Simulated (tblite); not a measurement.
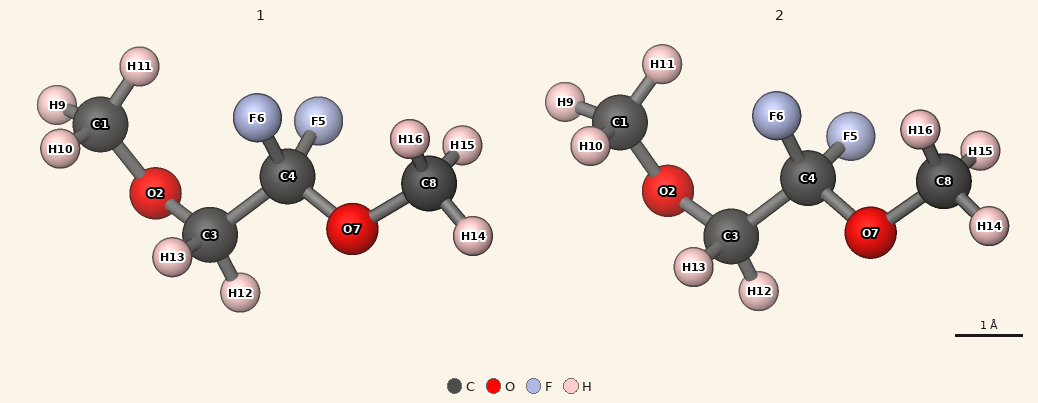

Two geometries of C4H8F2O2, drawn at one scale. One is the start of a relaxation, the other its converged end. Style: ball-and-stick. Shown at a tilt.

Method: tblite 0.8.0, GFN2-xTB geometry optimisation, gas phase. 

Question: Which geometry has the lower energy?

Answer: Structure 1 is the relaxed one. The largest move after the best rigid fit is that of F5, 0.32 Å. Largest moves by element: F 0.32 Å, H 0.32 Å, O 0.13 Å, C 0.12 Å. Among the contacts that change: C4–O7 1.428 → 1.341 Å, O2–C3 1.456 → 1.390 Å, C4–F5 1.335 → 1.365 Å, C4–F6 1.354 → 1.378 Å. Among the angles between lasting bonds that change: F5–C4–F6 108.4° → 103.0°, C4–O7–C8 111.4° → 115.7°, C4–C3–H13 110.9° → 106.7°. Over 84 geometry steps the energy falls by 5.86 kcal/mol.

The GFN2-xTB geometry optimisation behind this (16 atoms in its input) needed 0.34 s on one thread of Arm Neoverse V2, with a peak memory of 0.18 GiB. The host was shared with other jobs, which can slow a run.
